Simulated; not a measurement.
# I: a trial structure relaxed

Where does I go from the start given, beta-tungsten (A15) type (Pm-3n, No. 223)?

Program: an electronic-structure code. Level of theory: DFT PBEsol, scalar-relativistic, plane waves, PAW. These are calculated values, not measurements.

### Step 1. Starting point

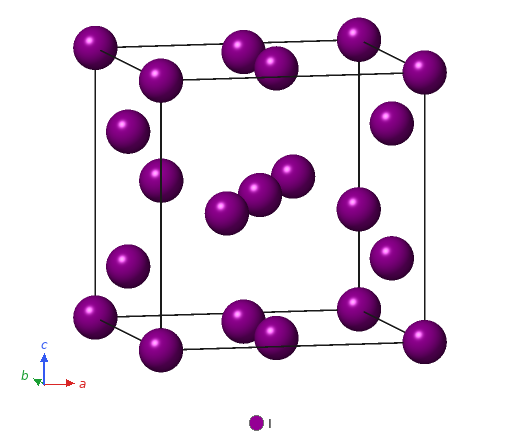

The starting structure, seen slightly off an axis (iodine purple). Atoms on the faces are drawn again on the opposite ones.

As a file:

```
I
1.0
     7.13537    0.00000    0.00000
     0.00000    7.13537    0.00000
     0.00000    0.00000    7.13537
I
8
Direct
  0.50000 0.50000 0.50000
  0.00000 0.00000 0.00000
  0.25000 0.00000 0.50000
  0.50000 0.25000 0.00000
  0.50000 0.75000 0.00000
  0.75000 0.00000 0.50000
  0.00000 0.50000 0.75000
  0.00000 0.50000 0.25000
```

This is candidate A: beta-tungsten (A15) type (Pm-3n, No. 223).

### Step 2. Quick check of gap, pressure and forces (candidate A)

File input.yaml:

```yaml
crystal:
  lattice:
    - [7.135370161, 0.0, 0.0]
    - [0.0, 7.135370161, 0.0]
    - [0.0, 0.0, 7.135370161]
  atoms:
    - { symbol: I, position: [0.5, 0.5, 0.5] }
    - { symbol: I, position: [0.0, 0.0, 0.0] }
    - { symbol: I, position: [0.25, 0.0, 0.5] }
    - { symbol: I, position: [0.5, 0.25, 0.0] }
    - { symbol: I, position: [0.5, 0.75, 0.0] }
    - { symbol: I, position: [0.75, 0.0, 0.5] }
    - { symbol: I, position: [0.0, 0.5, 0.75] }
    - { symbol: I, position: [0.0, 0.5, 0.25] }
basis:
  ecutwfc: 420
kpoints:
  mp_grid: { grid: [4, 4, 4] }
hamiltonian:
  xc: pbesol
scf:
  occupations: { method: gaussian, width: 0.1 }
  lower_state_search: "off"
output:
  forces: true
  stress: true
  eigenvalues: true
```

What it wrote (excerpt; [...] marks lines left out):

```text
[...]
SCF converged after 9 iterations
Free energy (F): -59453.687805 eV
[...]
E sigma→0 (E₀):  -59453.644493 eV
Entropy (-TS):   -0.086624 eV (-10.828 meV/atom)
Fermi energy:    3.683766 eV
[...]
--- Forces (eV/Å), atoms counted from 1 ---
  atom   1  I      0.00000000     0.00000000     0.00000000
  atom   2  I     -0.00000000    -0.00000000     0.00000000
  atom   3  I      0.00000000    -0.00000000     0.00000000
  atom   4  I     -0.00000000    -0.00000000     0.00000000
  atom   5  I      0.00000000     0.00000000     0.00000000
  atom   6  I      0.00000000     0.00000000     0.00000000
  atom   7  I      0.00000000     0.00000000     0.00000000
  atom   8  I      0.00000000     0.00000000    -0.00000000
[...]
--- Stress (GPa, compression-positive) ---
       -4.480926       0.000000       0.000000
        0.000000      -4.480926       0.000000
        0.000000       0.000000      -4.480926
  P = ⅓ Tr σ = -4.4809 GPa (-44.809 kbar)
--- Band table (eV; the first three rows and the last of 10) ---
[...]
```

Run time: 11 s. Hardware: 1 thread of an Arm CPU, shared host; peak memory 0.61 GiB.

From the probe: pressure -4.5 GPa, largest force 0.00 eV/Å, gap on this mesh none (metal). Stress or forces are large, so a loose relaxation on a coarse mesh comes first.

(Continued in part 2 of 3.)
